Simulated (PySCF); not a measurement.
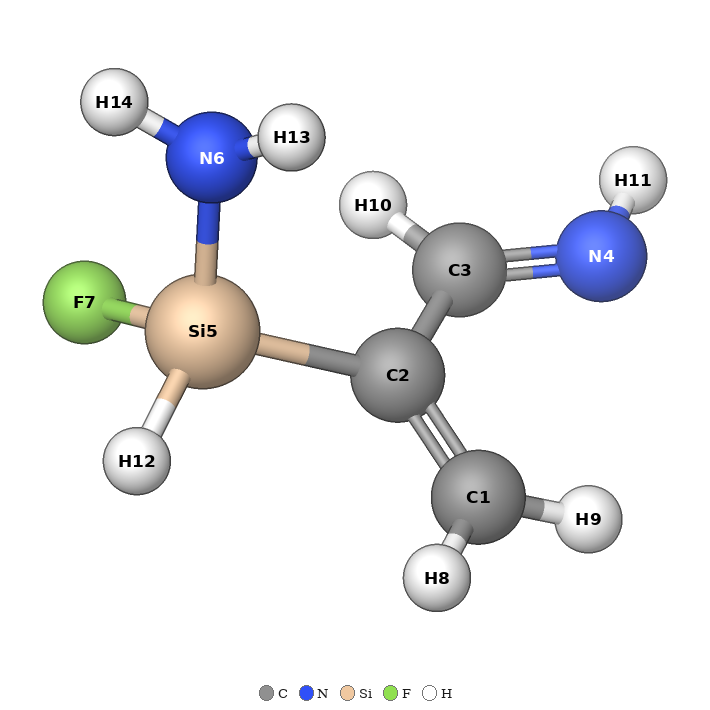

The geometry was computed by an optimisation with GFN2-xTB. No frequency run is at hand to confirm it as a minimum. Method: B3LYP/pcJ-1 indirect spin-spin coupling, non-relativistic, gas phase (PySCF 2.14.0). Isotopes: 13C, 19F, 1H, 15N, 29Si.

Give the spin–spin coupling constants of these pairs, with the number of bonds between them: Si5/F7, N6/H13, N6/F7, N6/H12, C1/F7, C1/N6, C3/F7.

| pair | bonds apart | J (Hz) |
| --- | --- | --- |
| Si5, F7 | 1 | 362.1 |
| N6, H13 | 1 | −79.8 |
| N6, F7 | 2 | −14.3 |
| N6, H12 | 2 | −3.7 |
| C1, F7 | 3 | 3.2 |
| C1, N6 | 3 | −1.2 |
| C3, F7 | 3 | −2.6 |

Density functionals are unreliable for couplings to fluorine, so those rows may be far off.

The geometry is semi-empirical. Around Si such bond lengths and angles can be off by a tenth of an ångström or more and by several degrees, and values that hang on the shape move with them.

Cost: the B3LYP/pcJ-1 indirect spin-spin coupling run behind this (14 atoms in its input) took 2.4 min of wall time on one thread of Arm Neoverse N1, with a peak memory of 1 GiB. The host was shared with other jobs.
